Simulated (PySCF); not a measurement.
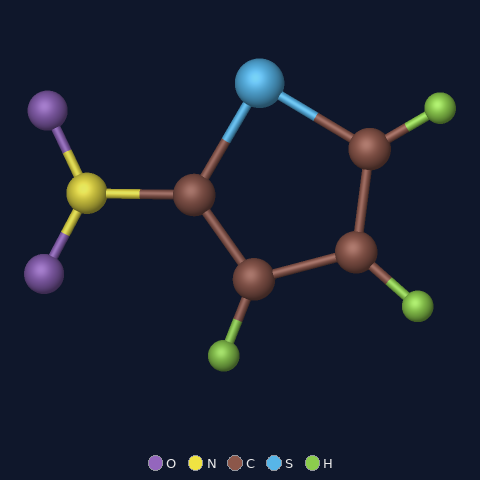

The molecule: C₄H₃NO₂S, SMILES O=[N+]([O-])c1cccs1.

Simulated rotational absorption lines between 6 and 18 GHz at 2 K: rigid rotor with the equilibrium constants and dipole of one optimised conformer (PBE0-D3(BJ)/def2-SVP, PySCF 2.14.0), commonest isotopes; no centrifugal distortion, hyperfine structure, internal rotation or nuclear-spin weights; lines within 1 MHz of each other are summed. Lines of different type are drawn apart.

What are the rotational constants, and what kind of rotor is it?

Rotational constants A, B, C = 3.834, 1.528, 1.093 GHz; Ray's κ = −0.68, an asymmetric top on the prolate side.

Which dipole components drive the lines?

|μa|, |μb|, |μc| = 4.60, 0.92, 0.01 D; a-type lines carry 97 % of the intensity in this range.

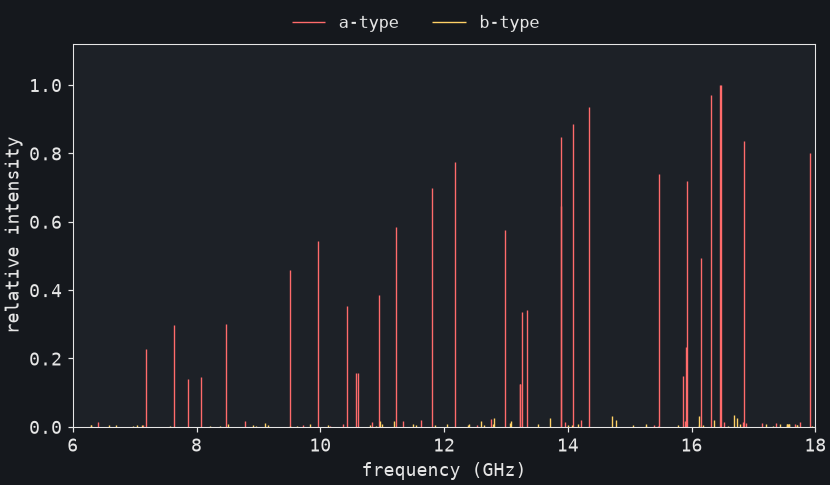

Caveats: coarse grid, loose stop and no frequency check, small forces are noise and the end may be a saddle.

Timing: the PBE0-D3(BJ)/def2-SVP geometry optimisation behind this (11 atoms in its input) needed 94 s (wall time) on one thread of Arm Neoverse V1, with a peak memory of 0.5 GiB. The host was shared with other jobs.
